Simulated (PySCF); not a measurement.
# C9H14O (SMILES C=CC/C(=C\CC)C(C)=O): what the fields show

The calculation's input:

```
{"job": {"kind": "nmr", "xc": "PBE0", "basis": "pcSseg-1"}, "charge": 0, "multiplicity": 1}
C      1.967862    -2.343007     0.612120
C      1.943474    -1.023993     0.584809
C      1.629514    -0.201154    -0.626692
C      0.473228     0.726969    -0.347575
C     -0.788264     0.289482    -0.261060
C     -1.216961    -1.129605    -0.433662
C     -2.711115    -1.255231    -0.708639
C      0.841512     2.152177    -0.163585
C     -0.228501     3.103598     0.321507
O      1.965519     2.546826    -0.391002
H      2.204568    -2.891581     1.508098
H      1.763064    -2.933396    -0.266541
H      2.156132    -0.452803     1.479386
H      1.408429    -0.851732    -1.475274
H      2.498268     0.416374    -0.872580
H     -1.589471     0.983878    -0.051563
H     -0.652495    -1.593272    -1.246153
H     -0.962148    -1.682538     0.476834
H     -3.290661    -0.848228     0.117247
H     -2.978378    -0.717366    -1.615983
H     -2.986179    -2.299432    -0.836738
H      0.223245     4.076550     0.498543
H     -1.005469     3.207529    -0.432648
H     -0.676908     2.739718     1.242213
```

Run with:

```sh
OMP_NUM_THREADS=1 python probes_run.py task.json out
```

Geometry: GFN2-xTB.

Method: PBE0/pcSseg-1, SCF density, gas phase, non-relativistic (PySCF).

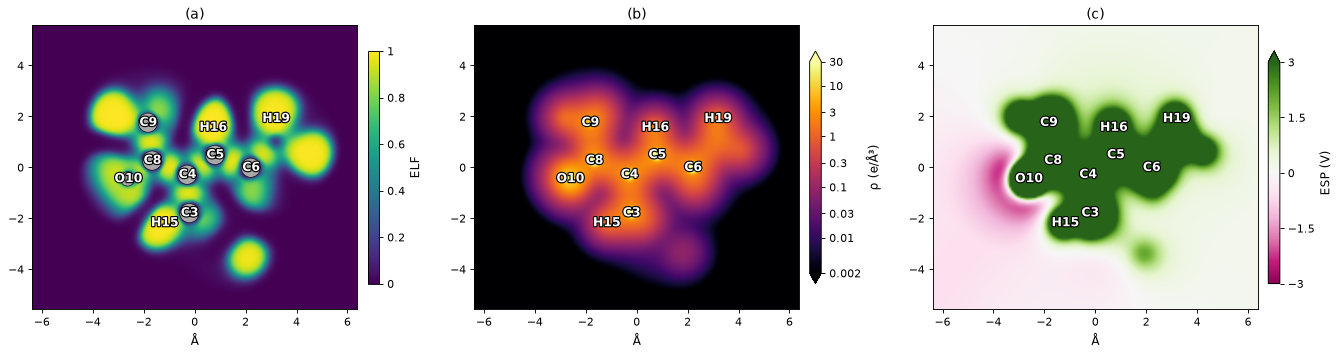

Figure 1. (a) ELF; (b) electron density; (c) electrostatic potential on the plane of atoms C5, C4 and C8. Grey discs cover the atomic cores in the ELF map.

Question: Read the bonding off the picture.

Answer: The section cuts through C, O and H sites.
C–O (1.21 Å): ρ is about 3.3 e/Å³ halfway; the ELF peaks at about 0.85 between the atoms: a multiple bond.
C–C (1.34 Å): the density is about 2.3 e/Å³ at the midpoint; the ELF peaks at about 0.95 between the atoms: a short, multiple covalent bond.
C–H (1.09 Å): ρ at the midpoint is about 2 e/Å³; the ELF climbs to about 1 towards the hydrogen, as it does in any bond to H: a covalent bond by its length.
C–C (1.48 Å): ρ at the midpoint is about 1.8 e/Å³; the ELF peaks at about 0.95 between the atoms: a shared electron pair.
C–C (1.51 Å): ρ is about 1.7 e/Å³ halfway; the ELF peaks at about 0.95 between the atoms, as expected for localised, covalent bonding.
The ELF also peaks beside O10, away from the bonds: lone-pair regions.
In this plane, outside the dense part of the molecule, the potential is most negative (−2.2 V) near O10.

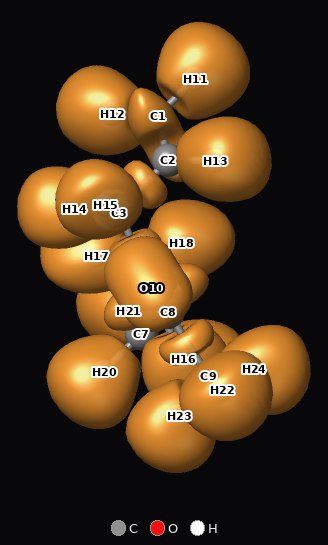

Figure 2. Isosurface of the ELF at 0.75 (orange), seen at an oblique angle. Only the valence region is drawn (cores and ρ < 0.01 e/Å³ removed).

Question: What do the ELF domains correspond to?

Answer: The surface consists of eight regions between bonded C–C atoms (shared pairs), 14 regions around hydrogen nuclei and one region on O in which the atom's valence shell and bonds are merged. Along the contacts the grid gives the following. C–C (1.32 Å): the ELF peaks at about 0.95 between the atoms; a multiple bond.

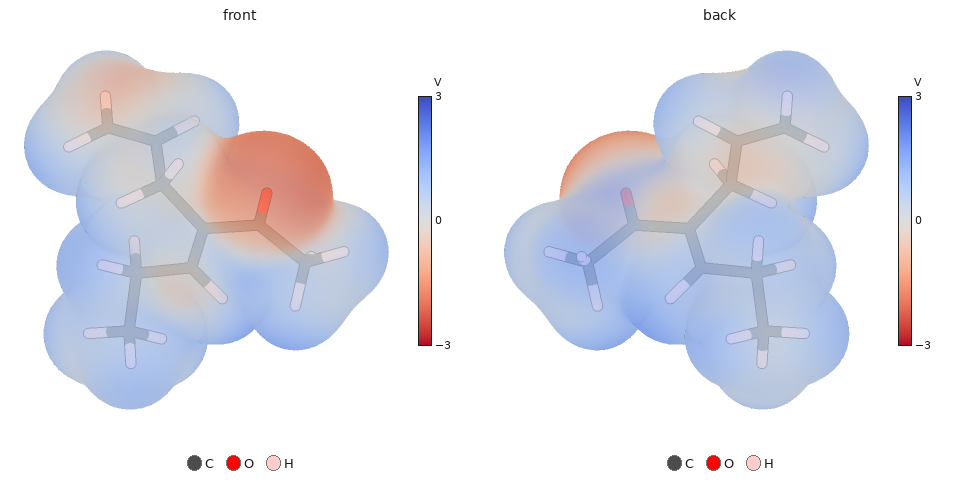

Figure 3. The electrostatic potential painted on the density surface at 0.004 e/bohr³, seen from the front and from behind; the colour scale runs from red (negative) to blue (positive).

Question: Describe the electrostatic potential map.

Answer: The most negative region (about −2.0 V) lies over O10, the most positive (about +1.4 V) over H16. O10 is a likely acceptor of a hydrogen bond.

Question: How polar is the molecule by this calculation?

Answer: Its dipole moment is 3.52 D.

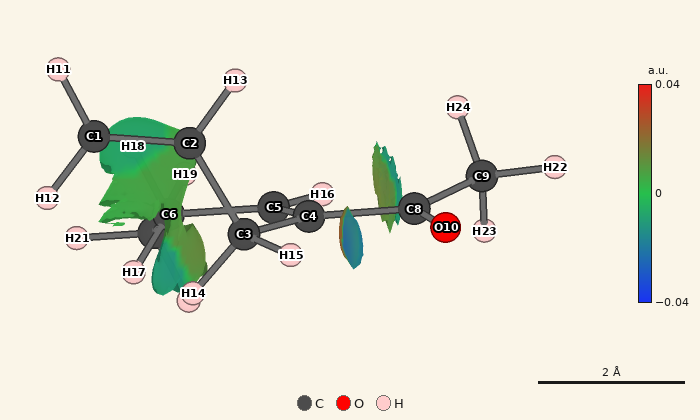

Figure 4. Non-covalent interaction (NCI) plot: the surface where the reduced density gradient is 0.5, for densities under 0.05 a.u., coloured by sign(λ₂)ρ; seen from one side.

Question: Identify the weak interactions.

Answer:
- Between H16 and C5 on one side and C9 and C8 on the other: a weak contact, attractive (blue-green) on one side and crowded (olive to red) on the other
- Between H17 and C6 on one side and H14 and C3 on the other: a weak contact, attractive (blue-green) on one side and crowded (olive to red) on the other
- H15···O10 (2.2 Å): a weak contact, attractive (blue-green) on one side and crowded (olive to red) on the other

Timing: the PBE0/pcSseg-1 NMR shielding run behind this (24 atoms in its input) took 2.7 min (wall time) on one thread (processor not recorded).
